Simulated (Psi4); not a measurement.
**C2H3BF− (SMILES C#C[BH2-]F) at CCSD/aug-cc-pVDZ**

What is the energy change on altering one bond length of C2H3BF− at CCSD/aug-cc-pVDZ? 

Program for the calculation: Psi4 1.11.

## 1. The molecule

The species is C2H3BF− (7 atoms), meant as a singlet with charge -1. As SMILES, `C#C[BH2-]F`. The shape is that of a GFN2-xTB optimisation.

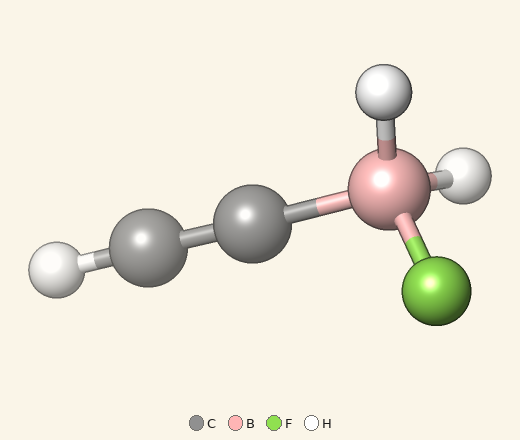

Viewed from a chosen angle; carbon grey, boron pink, fluorine green, hydrogen white.

## 2. A single-point energy at CCSD/aug-cc-pVDZ

calc.py

```python
import psi4

psi4.set_memory('1600 MB')
psi4.set_num_threads(1)
psi4.set_output_file('run.log', False)

molecule = psi4.geometry("""
-1 1
C     -2.24478677     2.13429448    -1.41582061
C     -0.73563259     0.72049588    -0.46974812
B      1.29107979    -1.07973282     0.78788351
F      0.34931587    -3.65815073     0.82698195
H     -3.58592540     3.36144483    -2.25540703
H      1.67641384    -0.42594427     2.97841624
H      3.24955415    -1.05242627    -0.45232485
units au
symmetry c1
no_reorient
no_com
""")

psi4.set_options({
    'basis': 'aug-cc-pVDZ',
    'puream': True,
    'e_convergence': 1e-09,
    'd_convergence': 1e-08,
    'scf_type': 'pk',
    'num_frozen_docc': 4,
})

e_tot = psi4.energy('ccsd', molecule=molecule)
print(f'total energy {e_tot:.8f} hartree = {e_tot * 27.211386:.5f} eV')
```

Started as:

```
python calc.py
```

run.log:

```text
[...]
  Running in c1 symmetry.
[...]
  Nuclear repulsion =   87.442701594708453
[...]
  Multiplicity = 1
[...]
  Nalpha       = 15
  Nbeta        = 15
[...]
    Number of basis functions: 119
[...]
   @RHF iter   1:  -201.49433849352943   -1.34149e+00   3.99942e-03 ADIIS/DIIS
[...]
   @RHF iter  12:  -201.63133934665845   -2.82228e-11   7.28496e-09 DIIS
[...]
    Orbital Energies [Eh]
    ---------------------
    Doubly Occupied:
       1A    -26.031728     2A    -11.038863     3A    -11.035138
       4A     -7.389766     5A     -1.318153     6A     -0.834403
       7A     -0.579842     8A     -0.519749     9A     -0.423761
      10A     -0.411664    11A     -0.396948    12A     -0.271887
      13A     -0.251804    14A     -0.207338    15A     -0.178922
[...]
  @RHF Final Energy:  -201.63133934665845
   => Energetics <=
    Nuclear Repulsion Energy =             87.4427015947084527
    One-Electron Energy =                -456.3681496217655535
    Two-Electron Energy =                 167.2941086803986366
    Total Energy =                       -201.6313393466584500
[...]
 Multipole Moments:
 ------------------------------------------------------------------------------------
     Multipole            Electronic (a.u.)      Nuclear  (a.u.)        Total (a.u.)
 ------------------------------------------------------------------------------------
 L = 1.  Multiply by 2.5417464519 to convert [e a0] to [Debye]
 Dipole X            :          6.3661288           -6.9432318           -0.5771030
 Dipole Y            :         20.5225919          -19.3102042            1.2123877
 Dipole Z            :         -0.8254045            0.3395271           -0.4858774
 Magnitude           :                                                    1.4279386
[...]
      * MP2 total energy                      = -202.208272450570263
[...]
      * CCSD total energy                     = -202.235028033100093
```

Standard output:

```text
total energy -202.23502803 hartree = -5503.09541 eV
```

Run time: 42 s. Hardware: 1 thread of Intel Xeon 6975P-C (Granite Rapids), shared host; peak memory 1.5 GiB.

## 3. The distorted shape at the same level

c2h3bf.xyz

```xyz
7
C2H3BF
C     -2.045864     1.891516    -1.281617
C     -1.247254     1.143366    -0.780977
B      0.683210    -0.571370     0.416930
F      0.184850    -1.935810     0.437620
H     -2.755564     2.540896    -1.725907
H      0.887120    -0.225400     1.576110
H      1.719590    -0.556920    -0.239360
```

run.py

```python
import numpy as np
from ase.calculators.psi4 import Psi4
from ase.io import read

a = read('c2h3bf.xyz')
calc = Psi4(atoms=a, method='ccsd', basis='aug-cc-pVDZ', memory='1600MB', num_threads=1, charge=-1, multiplicity=1, label='calc')
calc.psi4.set_options({'puream': True, 'e_convergence': 1e-09, 'd_convergence': 1e-08, 'scf_type': 'pk', 'num_frozen_docc': 4})
a.calc = calc

print(f'energy: {a.get_potential_energy():.6f} eV')
```

Started as:

```
python run.py
```

calc.dat:

```text
[...]
  Running in c1 symmetry.
[...]
  Nuclear repulsion =   73.756227480493607
[...]
  Multiplicity = 1
[...]
  Nalpha       = 15
  Nbeta        = 15
[...]
    Number of basis functions: 119
[...]
   @RHF iter   1:  -201.42097094998314   -1.80587e+00   3.88452e-03 DIIS/ADIIS
[...]
   @RHF iter  12:  -201.54169210440912   -5.82645e-12   4.17559e-09 DIIS
[...]
    Orbital Energies [Eh]
    ---------------------
    Doubly Occupied:
       1A    -26.119732     2A    -11.007176     3A    -10.997602
       4A     -7.535734     5A     -1.398447     6A     -0.792304
       7A     -0.589564     8A     -0.512058     9A     -0.491224
      10A     -0.473713    11A     -0.425906    12A     -0.300341
      13A     -0.214518    14A     -0.172604    15A     -0.172571
[...]
  @RHF Final Energy:  -201.54169210440912
   => Energetics <=
    Nuclear Repulsion Energy =             73.7562274804936067
    One-Electron Energy =                -428.1888516467023464
    Two-Electron Energy =                 152.8909320617995888
    Total Energy =                       -201.5416921044091225
[...]
 Multipole Moments:
 ------------------------------------------------------------------------------------
     Multipole            Electronic (a.u.)      Nuclear  (a.u.)        Total (a.u.)
 ------------------------------------------------------------------------------------
 L = 1.  Multiply by 2.5417464519 to convert [e a0] to [Debye]
 Dipole X            :          1.0991930           -0.5058734            0.5933196
 Dipole Y            :         -4.9249049            4.0979322           -0.8269727
 Dipole Z            :          1.4013856           -0.9788125            0.4225732
 Magnitude           :                                                    1.1020345
[...]
      * MP2 total energy                      = -202.113386467850859
[...]
      * CCSD total energy                     = -202.143210046278796
```

On the terminal:

```text
energy: -5500.596921 eV
```

Run time: 48 s. Hardware: 1 thread of Intel Xeon 6975P-C (Granite Rapids), shared host; peak memory 1.5 GiB.

## 4. What came out

At CCSD/aug-cc-pVDZ, 4 core orbitals frozen:

| quantity | value |
| --- | --- |
| first shape: total energy | -202.23503 Eh |
| first shape: HOMO energy (Hartree–Fock orbitals) | -4.87 eV |
| first shape: LUMO energy (Hartree–Fock orbitals) | 3.38 eV |
| first shape: HOMO–LUMO gap (to an unbound level, set by the basis) | 8.25 eV |
| first shape: correlation energy (4 core orbitals frozen) | -603.7 mEh |
| first shape: T1 diagnostic | 0.013 |
| distorted shape: total energy | -202.14321 Eh |
| distorted shape: HOMO energy (Hartree–Fock orbitals) | -4.70 eV |
| distorted shape: LUMO energy (Hartree–Fock orbitals) | 3.68 eV |
| distorted shape: HOMO–LUMO gap (to an unbound level, set by the basis) | 8.37 eV |
| distorted shape: correlation energy (4 core orbitals frozen) | -601.5 mEh |
| distorted shape: T1 diagnostic | 0.019 |
| energy change with the C2–B3 bond stretched from 1.581 to 2.846 Å | 2.498 eV |

**Reading.** With the C2–B3 bond stretched from 1.581 to 2.846 Å the energy rises by 2.50 eV (241 kJ/mol). The first shape isn't relaxed at this level, so the change isn't measured from a minimum.
